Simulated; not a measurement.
# Calculations on CH₆BFSi

Part 1: Relaxation

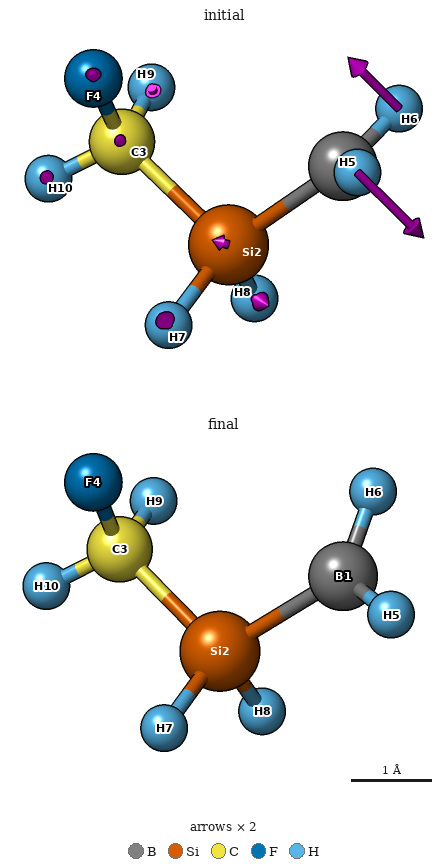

The structure of CH6BFSi before (top) and after (bottom) a relaxation, at one scale. The purple arrows give the displacements, 2 times their true length.

A ball-and-stick model, seen at a tilt.

The run was meant to prepare an end point of a later path (torsion) calculation, from a guessed geometry; whether the relaxed structure still is that end point isn't judged here.

Method: RKS BHLYP/def2-SVP. Set-up: no spin polarisation; force threshold 0.015 eV/Å; at most 40 steps.

**What changed between the two?**

The largest move after the best rigid fit is that of H5, 0.63 Å. By element the largest moves are H 0.63 Å, Si 0.12 Å, F 0.11 Å, C 0.07 Å, B 0.03 Å. Near-neighbour distances that change, for instance: B1–Si2 1.956 → 2.016 Å, Si2–C3 1.936 → 1.901 Å, B1–H5 1.170 → 1.198 Å, Si2–H8 1.476 → 1.491 Å. Bond angles that change, for instance: B1–Si2–H8 117.6° → 108.3°, C3–Si2–H8 102.3° → 108.1°, B1–Si2–H7 118.5° → 113.5°. Among other motions, groups turn about B1–Si2 by about 35°. The energy falls by 0.133 eV in 16 accepted moves (19 points after the start). Largest force component: 1.5 eV/Å at the start, 0.01 eV/Å at the end. The line search rejected the trial steps at points 8, 11, 18 of the run, counted from 0. Cost: 58 s on 1 thread of Intel(R) Xeon(R) Platinum 8488C (Sapphire Rapids) (shared host), peak memory 0.19 GiB.

Part 2: Relaxation

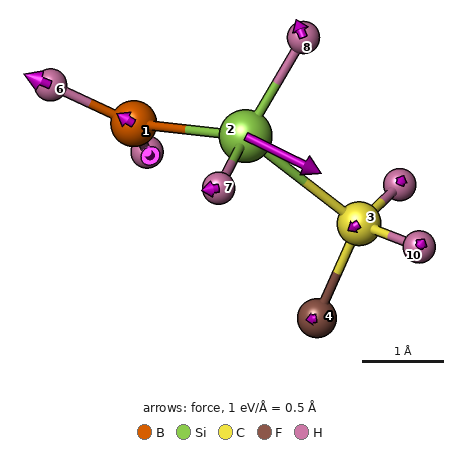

Starting geometry of CH₆BFSi with the computed forces as purple arrows. Style: ball-and-stick. Shown from a free direction.

The run was meant to prepare an end point of a later path (torsion) calculation, from a guessed geometry; whether the relaxed structure still is that end point isn't judged here.

Method: RKS BHLYP/def2-SVP. (no spin polarisation; force threshold 0.015 eV/Å; at most 40 steps)

> Is this structure relaxed? If not, where do the atoms go?

It isn't relaxed: the largest force vector, on the Si atom, is 2.14 eV/Å. The final displacements have little in common with the starting forces (cosine between the two patterns 0.16). An H atom moves most after the best rigid fit: 0.41 Å. Largest moves by element: H 0.41 Å, F 0.11 Å, Si 0.09 Å, C 0.07 Å, B 0.03 Å. Some distances before and after: B–Si 1.956 → 2.016 Å, C–Si 1.936 → 1.901 Å, B–H 1.170 → 1.199 Å, H–Si 1.476 → 1.491 Å. Among the angles between lasting bonds that change: B–Si–H 117.6° → 108.3°, C–Si–H 102.3° → 108.1°, B–Si–H 118.5° → 113.4°. Among other motions, groups turn about B–Si by about 25°. Over 14 accepted moves (18 points after the start) the energy falls by 0.170 eV. The largest force component goes from 1.7 to 0.0041 eV/Å. The line search rejected the trial steps at points 7, 8, 10, 17 of the run, counted from 0.

Part 3: Path

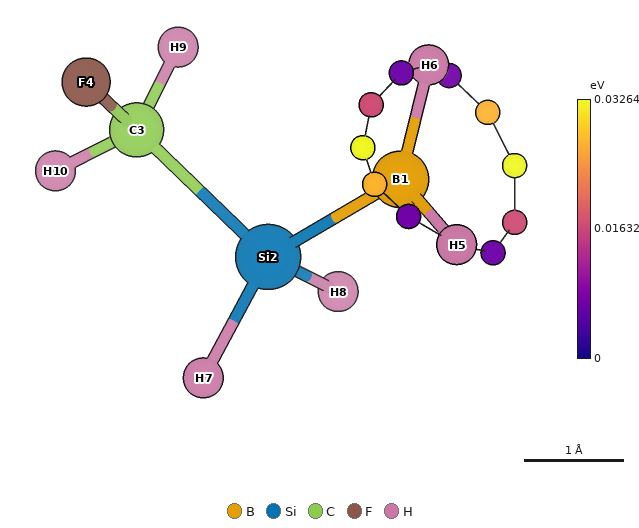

A search for the minimum-energy path of CH$_{6}$BFSi by the nudged elastic band. Images are numbered from 0 (start) to 6 (end). The start is drawn whole; smaller spheres mark the moving atoms (H) in the later images, joined by lines and coloured by the energy of the image relative to the start. Style: ball-and-stick. Shown at a tilt.

All numbers below come from RKS BHLYP/def2-SVP.

The input:
```yaml
crystal:
  periodic: [false, false, false]
  atoms:
    - { symbol: B, position_ang: [-0.701643, 1.518414, -0.708065] }
    - { symbol: Si, position_ang: [0.130119, -0.318463, -0.698916] }
    - { symbol: C, position_ang: [0.404875, -0.896985, 1.090985] }
    - { symbol: F, position_ang: [1.108129, 0.088415, 1.758511] }
    - { symbol: H, position_ang: [-0.48563, 2.317621, -1.573997] }
    - { symbol: H, position_ang: [-1.478427, 1.827535, 0.151267] }
    - { symbol: H, position_ang: [1.418929, -0.387237, -1.430164] }
    - { symbol: H, position_ang: [-0.819609, -1.265205, -1.350045] }
    - { symbol: H, position_ang: [-0.548603, -1.052387, 1.607904] }
    - { symbol: H, position_ang: [0.971871, -1.831707, 1.152511] }
basis:
  gaussian: { orbitals: def2-SVP }
hamiltonian:
  xc: { name: BHLYP }
neb:
  order_check: false
  images: 5
  f_tol: 0.03
  max_iterations: 60
  initial_path: idpp
  final_atoms:
    - { symbol: B, position_ang: [-0.70236437, 1.51862468, -0.70863147] }
    - { symbol: Si, position_ang: [0.12814596, -0.31884841, -0.697873] }
    - { symbol: C, position_ang: [0.406222, -0.89715043, 1.09188697] }
    - { symbol: F, position_ang: [1.11309599, 0.08770628, 1.75615458] }
    - { symbol: H, position_ang: [-1.46833345, 1.83592374, 0.1568415] }
    - { symbol: H, position_ang: [-0.49652609, 2.3101461, -1.58390303] }
    - { symbol: H, position_ang: [1.41614609, -0.38748209, -1.43055377] }
    - { symbol: H, position_ang: [-0.82222393, -1.26538241, -1.34825055] }
    - { symbol: H, position_ang: [-0.54590967, -1.05089752, 1.6116705] }
    - { symbol: H, position_ang: [0.97175847, -1.83263894, 1.15264928] }
```

Launched with:
```bash
dft run input.yaml --threads 1 --pin off --max-ram 2048MiB --backend cpu --events-out ev --progress --plain --runs-dir out
```

Question: What moves, how far, and at what cost in energy?

Answer: The motion is a rotation about the B1–Si2 bond by about 180°. No bond forms or breaks between the ends. Among the angles between lasting bonds that change up to the highest image: B1–Si2–H8 108.3° → 114.5°, B1–Si2–H7 113.5° → 109.4°. The two ends have the same energy, and the highest point, image 3, lies 0.033 eV above the start. The band converged in 6 iterations, with a climbing image at the top.

The run took 91 s on 1 thread of Intel(R) Xeon(R) Platinum 8488C (Sapphire Rapids), on a shared host, peak memory 0.27 GiB.
